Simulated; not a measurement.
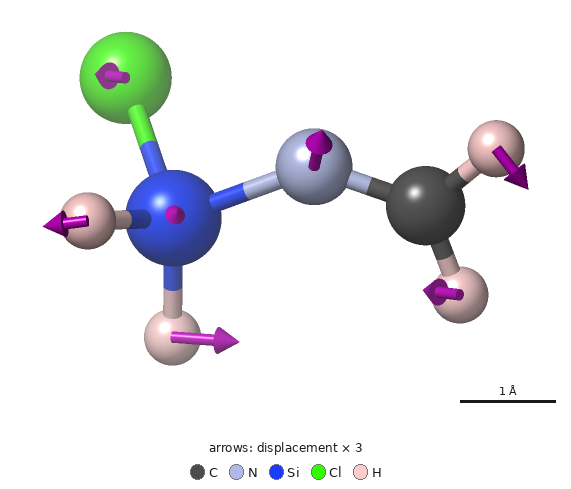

A relaxation of CH4ClNSi. The starting structure is drawn; purple arrows show the displacements, magnified 3 times. The two geometries are superimposed by the best rigid fit.

Style: ball-and-stick. Shown at a tilt.

The run prepares the start of a later molecular dynamics calculation, from a guessed geometry.

These are results of RKS PBE0-D4/6-31G, not measurements. Set-up: no spin polarisation; force threshold 0.02 eV/Å; at most 40 steps.

Question: What did the optimiser do to the structure, and how much energy did it gain?

Answer: The atom that moves furthest after the best rigid fit is an H atom (0.25 Å). By element the largest moves are H 0.25 Å, N 0.21 Å, Cl 0.17 Å, Si 0.08 Å, C 0.01 Å. Among the contacts that change: Cl–Si 2.012 → 2.170 Å, N–Si 1.719 → 1.806 Å, H–Si 1.462 → 1.508 Å, H–Si 1.456 → 1.491 Å. Among the angles between lasting bonds that change: C–N–Si 136.9° → 124.3°, N–Si–H 103.2° → 108.5°, N–Si–H 118.7° → 113.6°. The energy falls by 0.395 eV in 9 accepted moves (10 points after the start). The largest force component goes from 2.4 to 0.016 eV/Å. The line search rejected the trial step at point 2 of the run, counted from 0.

Time and hardware: the PBE0-D4/6-31G relaxation behind this (8 atoms in its input) took 33 s of wall time on one thread of Arm Neoverse V1, with a peak memory of 0.15 GiB. Launch command: `dft run input.yaml --threads 1 --pin off --max-ram 2048MiB --backend cpu --events-out ev --progress --plain --runs-dir out`. The host was shared with other jobs. The program was a development build.
